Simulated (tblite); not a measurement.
```xyz
22
charge 0, multiplicity 1
C     0.3514   -1.2469   -0.9918
C     1.1860    0.0368   -1.1200
C     0.6482    1.0930   -0.1547
C    -0.8336    1.3325   -0.4422
C    -1.6216    0.0415   -0.1707
C    -0.6486   -1.0920    0.1538
C     0.1063   -0.7585    1.4405
C     0.8088    0.5993    1.2832
H     0.9963   -2.1060   -0.7986
H    -0.1907   -1.4475   -1.9175
H     2.2341   -0.1603   -0.8883
H     1.1440    0.4212   -2.1408
H     1.2038    2.0274   -0.2855
H    -1.2002    2.1454    0.1873
H    -0.9518    1.6447   -1.4815
H    -2.2225   -0.2308   -1.0401
H    -2.3054    0.1779    0.6691
H    -1.2044   -2.0264    0.2851
H     0.8336   -1.5467    1.6439
H    -0.5920   -0.7344    2.2793
H     1.8698    0.5132    1.5246
H     0.3779    1.3359    1.9642
```

What structure does this define?

The molecule is C8H14. As SMILES it reads `C1CC2CCC1CC2`. Independent rings (smallest set): 2 of 6 members. Coordination: 8 C tetrahedral.

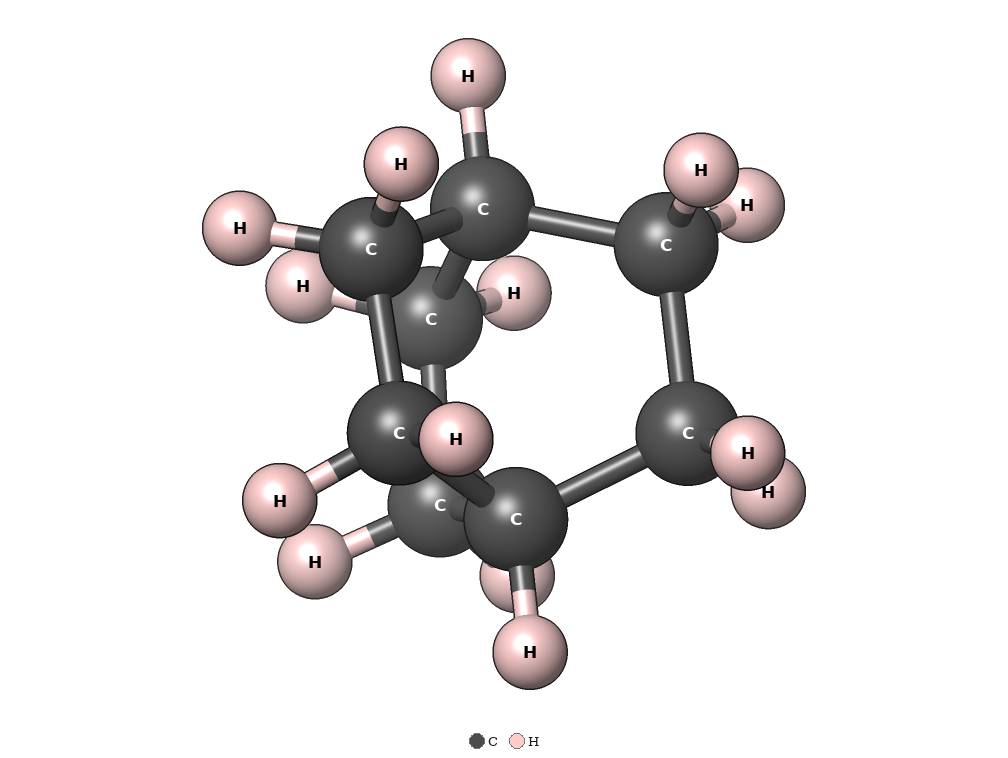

Figure made from data computed with tblite.
